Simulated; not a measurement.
**Simulated STM of Pt(110) with every second atom of each close-packed row removed**

What would an STM show on Pt(110) with every second atom of each close-packed row removed at several biases?

Main program and level: unnamed code; plane-wave DFT, r2SCAN, built-in PAW, in the first sound run; inputs show where later runs differ.

## Step 1: The starting structure

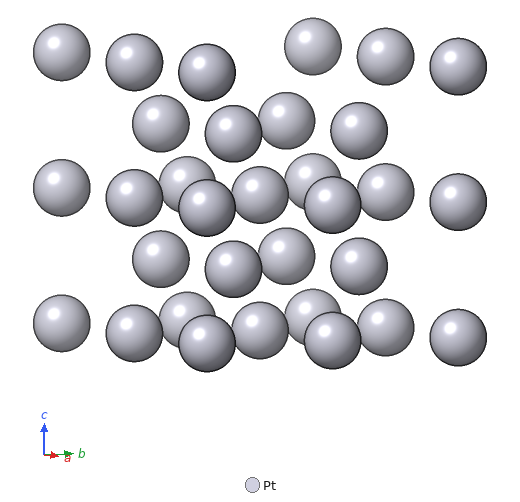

Start, viewed from the side, with the c axis up; platinum light grey. 2×1×1 cells are drawn. Some periodic images of atoms are drawn too.

The cell holds 9 atoms: 9 Pt. Cell: a = 3.920 Å, b = 5.544 Å, c = 22.544 Å, α = 90.0°, β = 90.0°, γ = 90.0°. Vacuum lies along c.

## Step 2: Relaxation

The structure is relaxed first, because levels and dipoles at a surface follow the positions of the outer atoms.

Contents of input.yaml:

```yaml
crystal:
  lattice:
    - [3.92, 0.0, 0.0]
    - [0.0, 5.5437171645, 0.0]
    - [0.0, 0.0, 22.5437171645]
  atoms:
    - { symbol: Pt, position: [0.0, 0.0, 0.3770451846] }
    - { symbol: Pt, position: [0.0, 0.5, 0.3770451846] }
    - { symbol: Pt, position: [0.5, 0.25, 0.4385225923] }
    - { symbol: Pt, position: [0.5, 0.75, 0.4385225923] }
    - { symbol: Pt, position: [0.0, 0.0, 0.5] }
    - { symbol: Pt, position: [0.0, 0.5, 0.5] }
    - { symbol: Pt, position: [0.5, 0.25, 0.5614774077] }
    - { symbol: Pt, position: [0.5, 0.75, 0.5614774077] }
    - { symbol: Pt, position: [0.0, 0.0, 0.6229548154] }
kpoints:
  mp_grid: { grid: [7, 5, 1] }
hamiltonian:
  xc: r2scan
scf:
  occupations: { method: fermi_dirac, width: 0.1 }
  convergence: { dr2_threshold: 1.0e-08 }
efield:
  axis: 3
  dipole_correction: true
  ramp_position: 0.97
  ramp_width: 0.06
relax:
  f_tol: 0.015
  max_steps: 90
  constraints: [{ sites: [0, 1, 2, 3] }]
output:
  write_potential: true
  write_density: true
  volumetric_format: npy
```

Started as:

```bash
> dft run input.yaml --threads 4 --pin off --max-ram 6144MiB --backend cpu --events-out ev --progress --plain --runs-dir out
```

Numbers of over 12 decimals in the logs are rounded to 6 here.

The log of the run:

```text
Engine: dft, x86_64-unknown-linux-gnu
Pseudopotentials: kind: paw
Pseudopotential: Pt, paw, valence charge 18, recommended cutoff 500 eV (meta_gga), Pt.paw
Functional definition: r2SCAN
  parameter k0 = 0.174
  parameter k1 = 0.065
  parameter a1 = 4.9479
  exchange = r2scan_x(k0 = k0, k1 = k1, a1 = a1)
  correlation = r2scan_c
Crystal: 9 atoms, lattice volume = 489.906 Å³
Basis set: ecut = 500 eV, 12461 PW (Γ), exchange–correlation on 120×180×720 points (64 copies of the dense FFT grid, shifted against one another)
Bands: 98, of which v1, the nominal top of the filled ones, is band 81 counted from 1 (80 counted from 0)
Symmetry: 4 space group operations
Space group: Pmm2 (ITA 25), of the structure as read, at distance tolerance 7.9e-5 Å
k-points: 12 of 35
Non-local potential: Pt, projectors of the file, l = 0: 3, l = 1: 2, l = 2: 2, l = 3: 1
PAW form: soft (Blöchl's): semilocal exchange-correlation on the pseudo side does not see the compensation charge
PAW frozen core: Pt, regenerated for the run's functional (the file was generated under x = pbe(κ = 0.804, μ = 0.219515), c = pbe(β = 0.066725))
PAW one-centre angular grid: Pt, 590 points (default); XC on 160 Gauss nodes
Initial density: superposition of atomic densities (neutral atoms: chi_scale 0, normalization atom), corrected by the library's trained network
Initial wavefunctions: pseudopotential atomic-orbital guess
Functional: x = r2scan, c = r2scan; τ floored in thin density (d = 2e-4 eV/Å³)
SCF iter   1: F=—  HF=-112824.979241 eV  |F-HF|=—  |Δ(HF+E_count)|=         —  Δρ=1.01e-2  dr2=6.61e-1  dr2_τ=1.20e-1  ethr=1.77e-3  p=0.021 e·Å  D=7.85e-3 V/Å  ΔV_dip=-0.18 eV  dr2_dipole=4.72e-2  V_vac-E_F(+/−)=5.32/5.50 eV  ⟨swp⟩=7.6  Hψ=4986  notcnv=0  defer=33
efield: sawtooth ramp at fractional position 0.9700 (set: `efield.ramp_position`, or a place that a band, a saddle search or an elastic batch's reference lends), width 0.0600; the density the first Hamiltonian is built on has a dipole p = 0.021 e·Å; the dipole correction subtracts the counter field D = 7.85e-3 V/Å, which shifts the + side's vacuum level by -0.18 eV against the − side's; the planar-averaged density in the ramp window peaks in size at 1.1e-5 e/Å³
preconditioner: auto → LDOS  [metal: Δε(μ)=0.010 eV  Ē_g=7.070 eV  σ=0.100 eV  W_gap=0.02  n_scr=106 (ndim 8)  ℏωp=15.9 eV  f_vac=0.638  D(μ)=14.37/eV (n_scr^D=110)  β→1.0]
SCF iter   2: F=—  HF=-112825.072079 eV  |F-HF|=—  |Δ(HF+E_count)|=   9.28e-2  Δρ=7.67e-3  dr2=2.72e-1  dr2_τ=4.68e-2  ethr=4.08e-4  p=0.037 e·Å  D=1.37e-2 V/Å  ΔV_dip=-0.31 eV  dr2_dipole=1.76e-4  V_vac-E_F(+/−)=4.99/5.30 eV  ⟨swp⟩=3.3  Hψ=2818  notcnv=0  defer=52
SCF iter   3: F=—  HF=-112825.007849 eV  |F-HF|=—  |Δ(HF+E_count)|=   6.42e-2  Δρ=1.67e-3  dr2=4.36e-2  dr2_τ=2.11e-3  ethr=1.68e-4  p=0.031 e·Å  D=1.14e-2 V/Å  ΔV_dip=-0.26 eV  dr2_dipole=2.40e-3  V_vac-E_F(+/−)=5.08/5.34 eV  ⟨swp⟩=2.8  Hψ=2278  notcnv=0  defer=52
SCF iter   4: F=—  HF=-112825.006388 eV  |F-HF|=—  |Δ(HF+E_count)|=   1.46e-3  Δρ=8.96e-4  dr2=7.41e-3  dr2_τ=2.68e-4  ethr=2.69e-5  p=0.035 e·Å  D=1.28e-2 V/Å  ΔV_dip=-0.29 eV  dr2_dipole=1.11e-4  V_vac-E_F(+/−)=5.05/5.34 eV  ⟨swp⟩=2.0  Hψ=1762  notcnv=0  defer=52
SCF iter   5: F=—  HF=-112825.005553 eV  |F-HF|=—  |Δ(HF+E_count)|=   8.35e-4  Δρ=3.53e-4  dr2=1.94e-3  dr2_τ=5.25e-5  ethr=4.57e-6  p=0.035 e·Å  D=1.29e-2 V/Å  ΔV_dip=-0.29 eV  dr2_dipole=2.44e-8  V_vac-E_F(+/−)=5.03/5.32 eV  ⟨swp⟩=2.0  Hψ=1662  notcnv=0  defer=52
SCF iter   6: F=—  HF=-112825.005540 eV  |F-HF|=—  |Δ(HF+E_count)|=   1.29e-5  Δρ=1.37e-4  dr2=2.41e-4  dr2_τ=5.71e-6  ethr=1.20e-6  p=0.036 e·Å  D=1.32e-2 V/Å  ΔV_dip=-0.30 eV  dr2_dipole=1.67e-6  V_vac-E_F(+/−)=5.02/5.32 eV  ⟨swp⟩=2.3  Hψ=1626  notcnv=0  defer=52
SCF iter   7: F=—  HF=-112825.005523 eV  |F-HF|=—  |Δ(HF+E_count)|=   1.66e-5  Δρ=5.73e-5  dr2=3.45e-5  dr2_τ=1.20e-6  ethr=1.49e-7  p=0.036 e·Å  D=1.33e-2 V/Å  ΔV_dip=-0.30 eV  dr2_dipole=1.31e-6  V_vac-E_F(+/−)=5.02/5.32 eV  ⟨swp⟩=2.4  Hψ=1641  notcnv=0  defer=52
SCF iter   8: F=—  HF=-112825.005545 eV  |F-HF|=—  |Δ(HF+E_count)|=   2.18e-5  Δρ=2.24e-5  dr2=5.89e-6  dr2_τ=2.23e-7  ethr=2.13e-8  p=0.036 e·Å  D=1.33e-2 V/Å  ΔV_dip=-0.30 eV  dr2_dipole=1.09e-8  V_vac-E_F(+/−)=5.02/5.32 eV  ⟨swp⟩=2.0  Hψ=1621  notcnv=0  defer=52
SCF iter   9: F=—  HF=-112825.005303 eV  |F-HF|=—  |Δ(HF+E_count)|=   2.42e-4  Δρ=1.21e-5  dr2=1.38e-6  dr2_τ=2.97e-8  ethr=3.63e-9  p=0.036 e·Å  D=1.33e-2 V/Å  ΔV_dip=-0.30 eV  dr2_dipole=1.50e-8  V_vac-E_F(+/−)=5.02/5.32 eV  ⟨swp⟩=2.0  Hψ=1646  notcnv=0  defer=52
SCF iter  10: F=—  HF=-112825.005304 eV  |F-HF|=—  |Δ(HF+E_count)|=   7.05e-8  Δρ=6.53e-6  dr2=5.19e-7  dr2_τ=1.15e-8  ethr=8.54e-10  p=0.036 e·Å  D=1.33e-2 V/Å  ΔV_dip=-0.30 eV  dr2_dipole=3.37e-9  V_vac-E_F(+/−)=5.02/5.32 eV  ⟨swp⟩=2.1  Hψ=1628  notcnv=0  defer=52
SCF iter  11: F=—  HF=-112825.005304 eV  |F-HF|=—  |Δ(HF+E_count)|=   2.24e-8  Δρ=1.94e-6  dr2=3.57e-8  dr2_τ=1.74e-9  ethr=3.20e-10  p=0.036 e·Å  D=1.33e-2 V/Å  ΔV_dip=-0.30 eV  dr2_dipole=8.96e-10  V_vac-E_F(+/−)=5.02/5.32 eV  ⟨swp⟩=2.1  Hψ=1462  notcnv=0  defer=52
SCF iter  12: F=-112825.005304 eV  HF=-112825.005304 eV  |F-HF|=3.93e-10  |Δ(HF+E_count)|=   8.08e-9  Δρ=7.40e-7  dr2=4.99e-9  dr2_τ=2.08e-10  ethr=6.17e-12  p=0.036 e·Å  D=1.33e-2 V/Å  ΔV_dip=-0.30 eV  dr2_dipole=9.82e-11  V_vac-E_F(+/−)=5.02/5.32 eV  ⟨swp⟩=9.9  Hψ=8115  notcnv=0
SCF 1 converged in 12 iterations: F = -112825.005304 eV  dr2 = 4.99e-9
  greatest PAW one-centre occupation: 1.000 electrons in one spin orbital (limit 2), on the Pt atom at site 4 (counted from 0), in its partial waves of l = 0
relax step   1: F+E_penalty+E_count = -112825.00530355 eV  Δ(F+E_penalty+E_count) = +0.000e0 eV  max|allowed force component| = 1.785e0 eV/Å  Δτ_max = 0.0000 Å  (12 SCF iters, accepted)
Initial density: handed on by an earlier stage of this run
Initial wavefunctions: those handed on with the density
SCF iter   1: F=—  HF=-112823.578697 eV  |F-HF|=—  |Δ(HF+E_count)|=         —  Δρ=2.04e-2  dr2=1.03e1  dr2_τ=1.21e1  ethr=3.10e-3  p=0.036 e·Å  D=1.33e-2 V/Å  ΔV_dip=-0.30 eV  dr2_dipole=2.71e0  V_vac-E_F(+/−)=4.92/5.22 eV  ⟨swp⟩=4.2  Hψ=2635  notcnv=0  defer=52
[...]
SCF iter   9: F=-112825.367158 eV  HF=-112825.367158 eV  |F-HF|=4.22e-10  |Δ(HF+E_count)|=   7.96e-9  Δρ=5.85e-7  dr2=3.41e-9  dr2_τ=1.53e-10  ethr=6.17e-12  p=0.024 e·Å  D=8.94e-3 V/Å  ΔV_dip=-0.20 eV  dr2_dipole=1.66e-10  V_vac-E_F(+/−)=5.06/5.26 eV  ⟨swp⟩=9.4  Hψ=7845  notcnv=0
SCF 4 converged in 9 iterations: F = -112825.367158 eV  dr2 = 3.41e-9
relax step   4: F+E_penalty+E_count = -112825.36715791 eV  Δ(F+E_penalty+E_count) = -1.162e-3 eV  max|allowed force component| = 1.016e-2 eV/Å  Δτ_max = 0.0099 Å  (9 SCF iters, accepted)
NSCF: frozen V_eff on 12 k-points
the band table was solved once a step of the walk had ended and its energy, with any forces and stress, was formed, with the checks that follow a solve (6480 applications of the Hamiltonian). They found nothing against the state; the energy, forces and stress were not computed again (output.eigenvalues in the input reference)
iter 1 solved again at ethr=2.10e-12 eV; its pass at ethr=3.10e-3 eV (dr2=3.41e-9 eV) is discarded
SCF iter   1: F=—  HF=-112825.367158 eV  |F-HF|=—  |Δ(HF+E_count)|=         —  Δρ=5.85e-7  dr2=3.41e-9  dr2_τ=1.53e-10  ethr=2.10e-12  p=0.024 e·Å  D=8.94e-3 V/Å  ΔV_dip=-0.20 eV  dr2_dipole=1.66e-10  V_vac-E_F(+/−)=5.06/5.26 eV  ⟨swp⟩=1.9  Hψ=4162  notcnv=0
efield: sawtooth ramp at fractional position 0.9700 (kept from the solve that this one continues, or follows in the run), width 0.0600; the density the first Hamiltonian is built on has a dipole p = 0.024 e·Å; the dipole correction subtracts the counter field D = 8.94e-3 V/Å, which shifts the + side's vacuum level by -0.20 eV against the − side's; the planar-averaged density in the ramp window peaks in size at 1.5e-6 e/Å³
preconditioner: auto → LDOS  [metal: Δε(μ)=0.074 eV  Ē_g=7.097 eV  σ=0.100 eV  W_gap=0.18  n_scr=106 (ndim 8)  ℏωp=15.9 eV  f_vac=0.643  D(μ)=13.89/eV (n_scr^D=104)  β→1.0]
iter 2 met the thresholds in force, and the SCF goes on: an eigenvalue changes by 5.35 meV, over its tolerance of 3.16 meV (output.eigenvalues, Limitations)
SCF iter   2: F=-112825.367158 eV  HF=-112825.367158 eV  |F-HF|=3.35e-10  |Δ(HF+E_count)|=   2.10e-9  Δρ=4.04e-7  dr2=2.12e-9  dr2_τ=1.01e-10  ethr=2.10e-12  p=0.024 e·Å  D=8.93e-3 V/Å  ΔV_dip=-0.20 eV  dr2_dipole=4.95e-11  V_vac-E_F(+/−)=5.06/5.26 eV  ⟨swp⟩=9.0  Hψ=7482  notcnv=0
iter 3 met the thresholds in force, and the SCF goes on: an eigenvalue changes by 5.09 meV, over its tolerance of 3.16 meV (output.eigenvalues, Limitations)
SCF iter   3: F=-112825.367158 eV  HF=-112825.367158 eV  |F-HF|=8.44e-10  |Δ(HF+E_count)|=  2.91e-10  Δρ=2.30e-7  dr2=5.57e-10  dr2_τ=1.44e-11  ethr=1.31e-12  p=0.024 e·Å  D=8.93e-3 V/Å  ΔV_dip=-0.20 eV  dr2_dipole=2.59e-12  V_vac-E_F(+/−)=5.06/5.26 eV  ⟨swp⟩=6.7  Hψ=7022  notcnv=0
Mixer restart at iter 3: flushing history
SCF iter   4: F=-112825.367158 eV  HF=-112825.367158 eV  |F-HF|=3.83e-8  |Δ(HF+E_count)|=   4.86e-9  Δρ=1.70e-6  dr2=4.04e-8  dr2_τ=2.02e-9  ethr=1.00e-12  p=0.024 e·Å  D=8.93e-3 V/Å  ΔV_dip=-0.20 eV  dr2_dipole=3.27e-10  V_vac-E_F(+/−)=5.06/5.26 eV  ⟨swp⟩=2.0  Hψ=2130  notcnv=0  κ⁻¹=1.0e0(r=1)
SCF iter   5: F=-112825.367158 eV  HF=-112825.367158 eV  |F-HF|=1.73e-7  |Δ(HF+E_count)|=  7.57e-10  Δρ=1.54e-6  dr2=1.32e-7  dr2_τ=1.56e-9  ethr=1.00e-12  p=0.024 e·Å  D=8.93e-3 V/Å  ΔV_dip=-0.20 eV  dr2_dipole=4.31e-8  V_vac-E_F(+/−)=5.06/5.26 eV  ⟨swp⟩=2.0  Hψ=2030  notcnv=0  κ⁻¹=9.3e-2(r=2)
SCF iter   6: F=-112825.367158 eV  HF=-112825.367158 eV  |F-HF|=5.20e-9  |Δ(HF+E_count)|=   2.42e-9  Δρ=3.56e-7  dr2=4.51e-9  dr2_τ=8.36e-11  ethr=1.00e-12  p=0.024 e·Å  D=8.93e-3 V/Å  ΔV_dip=-0.20 eV  dr2_dipole=6.47e-10  V_vac-E_F(+/−)=5.06/5.26 eV  ⟨swp⟩=7.7  Hψ=7258  notcnv=0
SCF 5 converged in 6 iterations: F = -112825.367158 eV  dr2 = 4.51e-9
NSCF: frozen V_eff on 12 k-points
the band table was solved once a step of the walk had ended and its energy, with any forces and stress, was formed, with the checks that follow a solve (5110 applications of the Hamiltonian). They found nothing against the state; the energy, forces and stress were not computed again (output.eigenvalues in the input reference)
WARN: The output density's exchange-correlation potential varies sharply where the density is thin. Do not read a vacuum level from v_tot or v_xc, or from such a field of the output density. On a cell that repeats whose density bears no net charge and no dipole along the vacuum's axis use v_es (v_loc + v_h of the components); under efield.dipole_correction with no amplitude use v_es + v_field, which holds any externa [...]
SCF converged after 6 iterations
an eigenvalue changed by more than its tolerance at an iteration that met the thresholds in force, so the SCF went on 2 times, its first undamped step at iteration 3: the last check found none over its tolerance
Free energy (F): -112825.367158 eV
Harris-Foulkes:  -112825.367158 eV  (|F-HF|=5.20e-9)
Internal energy: -112824.918031 eV  (E = F + TS)
E sigma→0 (E₀):  -112825.142595 eV
Entropy (-TS):   -0.449127 eV (-49.903 meV/atom)
Fermi energy:    2.594010 eV
Dipole field:    D = 0.008913 V/Å  (p = 0.024131 e·Å, saw-weighted, corrected)
Work function:   Φ+ = 5.0610 eV   Φ− = 5.2619 eV
Levels:          The Fermi level and band energies are counted from a zero that moves with the ramp; work functions are not
--- Per-component energies (eV) ---
  E_band       = -4562.107779
  E_kinetic    = 5731.544733
  E_local      = -226860.028512  (includes V_loc(G=0)·N_el)
  E_nonlocal   = 1824.637082
  E_hartree    = 110127.300721
  E_xc         = -2240.796859
  E_vxc        = -3024.271093  (∫ρ·V_xc dr)
  E_paw        = -85321.522147  (= ΣΔE_a)
  E_vpaw       = -2683.758302  (= ΣTr[D̂ρ^β])
  E_aug_tail   = 0.001328  (compensation charges beyond the density's cutoff)
  E_vtau       = 194.706966  (kinetic-family band-sum trace: ∫τ·v_τ [+ j·A + Jᵃ·Aᵃ] dr)
  E_efield     = 0.000108  (sawtooth field / dipole correction)
  E_vefield    = 0.444284  (∫n·V_field dr)
  E_ewald      = 83916.028964
  E_core_change = -2.083450  (= ΣΔE_core)
  E_smearing   = -0.449127  (= −TS)
  E_closure    = 0.000000  (closes the sum)
  Σ components = -112825.367158   (vs F -112825.367158, Δ=0.00e0)
--- Forces (eV/Å), atoms counted from 1 ---
  atom   1  Pt     0.00000000     0.00000000     0.82645375
  atom   2  Pt     0.00000000     0.00000000     0.93344355
  atom   3  Pt     0.00000000     0.51676134    -0.87014191
  atom   4  Pt     0.00000000    -0.51676134    -0.87014191
  atom   5  Pt     0.00000000     0.00000000    -0.01017263
  atom   6  Pt     0.00000000     0.00000000    -0.00616884
  atom   7  Pt     0.00000000    -0.00672759    -0.00657546
  atom   8  Pt     0.00000000     0.00672759    -0.00657546
  atom   9  Pt     0.00000000     0.00000000     0.00988454
  max |Σ_I F_I| component: 5.64e-6 eV/Å
--- Band table (eV; the first three rows and the last of 12) ---
  k-point 0: bands = [... 77 lower, 2.4212, 2.4772, 2.5046, 2.7443, 2.9053, 2.9625, 3.6367, 4.4343, ... 13 higher]
  k-point 1: bands = [... 77 lower, 2.1723, 2.3985, 2.5714, 2.7405, 2.8197, 2.8473, 3.1404, 3.1888, ... 13 higher]
  k-point 2: bands = [... 77 lower, 1.9980, 2.0858, 2.2930, 2.3294, 2.4411, 2.7216, 2.8936, 3.2879, ... 13 higher]
  k-point 11: bands = [... 77 lower, 1.8996, 1.9743, 2.0104, 2.2934, 2.5449, 2.7084, 3.2340, 3.8392, ... 13 higher]
--- Relaxed structure (4 steps of the walk, 4 accepted, 0 SCFs on fresh bases) ---
  F+E_penalty+E_count = -112825.36715791 eV   max|allowed force component| = 1.016e-2 eV/Å
  atoms:
    - { symbol: Pt, position: [0.0, 0.0, 0.3770451846] }
    - { symbol: Pt, position: [0.0, 0.5, 0.3770451846] }
    - { symbol: Pt, position: [0.5, 0.25, 0.4385225923] }
    - { symbol: Pt, position: [0.5, 0.750000, 0.4385225923] }
    - { symbol: Pt, position: [0.0, 0.0, 0.496635] }
    - { symbol: Pt, position: [0.0, 0.5, 0.506975] }
    - { symbol: Pt, position: [0.5, 0.256021, 0.564869] }
    - { symbol: Pt, position: [0.5, 0.743979, 0.564869] }
    - { symbol: Pt, position: [0.0, 0.0, 0.612737] }
```

The job ended after 1.8 min (4 threads of AMD EPYC 9R14 (Zen 4), shared host; peak memory 2.5 GiB).

Step by step:

```
step  energy less that of the first step (eV)  largest force component (eV/Å)
   1                                   0.0000                          1.7852
   2                                  -0.3259                          0.7651
   3                                  -0.3607                          0.1574
   4                                  -0.3619                          0.0102
```

The run keeps the 4 symmetry operations that it works with, so distortions that break them were not tested.

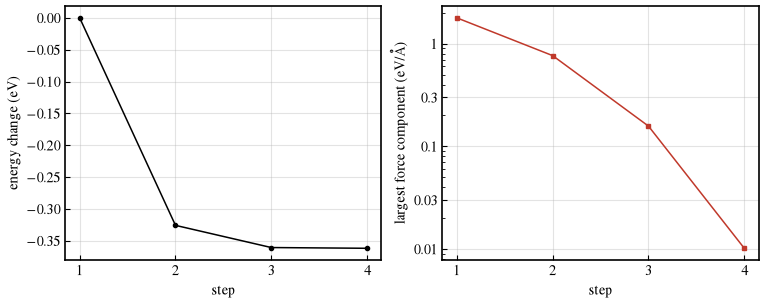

Energy and largest force along the relaxation.

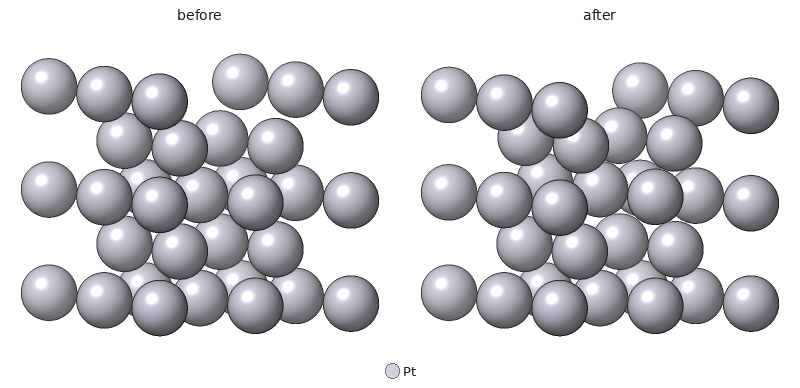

The structure before and after the relaxation, drawn at the same scale.

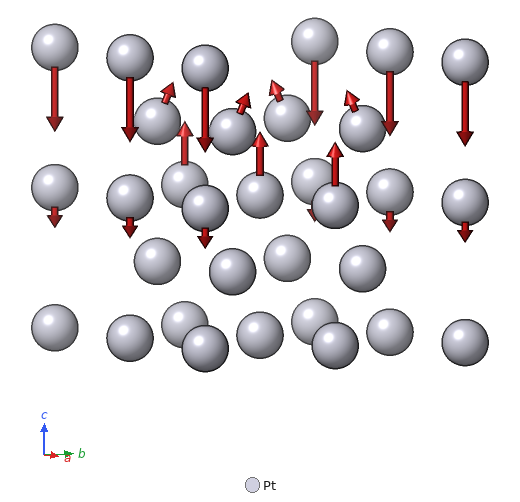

Displacements in the relaxation, exaggerated; the longest in the cell stands for 0.23 Å. 2×1×1 cells are drawn. Some periodic images of atoms are drawn too.

The atoms that moved most (Å):

```
atom     dx      dy      dz  length
 Pt9  0.000   0.000  -0.230   0.230
 Pt6  0.000   0.000   0.157   0.157
 Pt8  0.000  -0.033   0.076   0.083
 Pt7  0.000   0.033   0.076   0.083
 Pt5  0.000   0.000  -0.076   0.076
```

Numbers from this step:

```
energy at zero smearing        : -112825.1426 eV
work function, upper face      : 5.061 eV
work function, lower face      : 5.262 eV
dipole along the normal        : 0.02413 e·Å
step between the vacuum levels : -0.2009 eV
```

The relaxation took 4 steps and lowered the energy by 0.36 eV; the largest force on the free atoms ends at 0.010 eV/Å.

The work function of the upper face is 5.06 eV.

(Continued in part 2 of 3.)

[Logs are printed without paths, hosts, clocks, repeated set-up lines and the standing remarks that a program may print on its own settings, such as how far it seeks lower states.]

[Hosts, paths, dates, database ids (printed as entryN), source tags and the programs' standing remarks are cut or masked in the printed files.]
